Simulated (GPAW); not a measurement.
# Electron transmission: disilanedithiol between two Au chains

The transmission of disilanedithiol between two Au chains, at zero bias (LDA in GPAW, DZP basis). The grey steps count the channels that the perfect lead has open at each energy, the most that could pass. Where they leave the plot they lie above its upper end. The atoms stand where they were built, without relaxation. Spin–orbit coupling is left out. Both spins are treated alike.

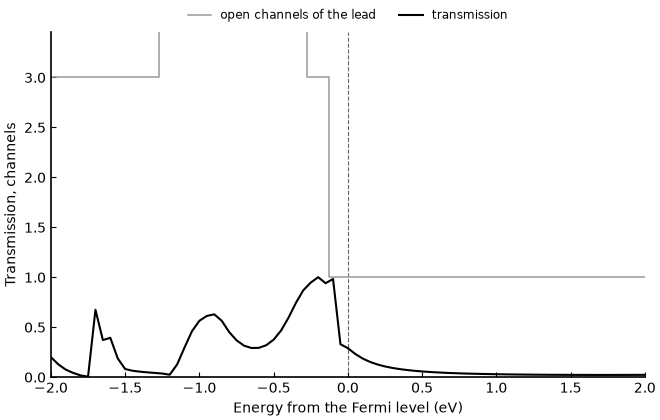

At the Fermi level the lead offers one channel for each spin, of which 0.291 gets through. That makes a conductance of 0.291 G₀ (G₀ = 2e²/h). The leads are straight, evenly spaced chains, which a free chain of such atoms needn't be. Semilocal functionals put molecular levels too close to the Fermi level, which as a rule makes such conductances too large.

Values given without a source come from calculations.

The run (GPAW, transmission, LDA, LCAO, SiH2Au5S, 18 atoms, k-mesh 1×1×3, basis dzp, transverse mesh 1×1) took 1.8 min on 2 threads of Arm Neoverse N1, shared host.
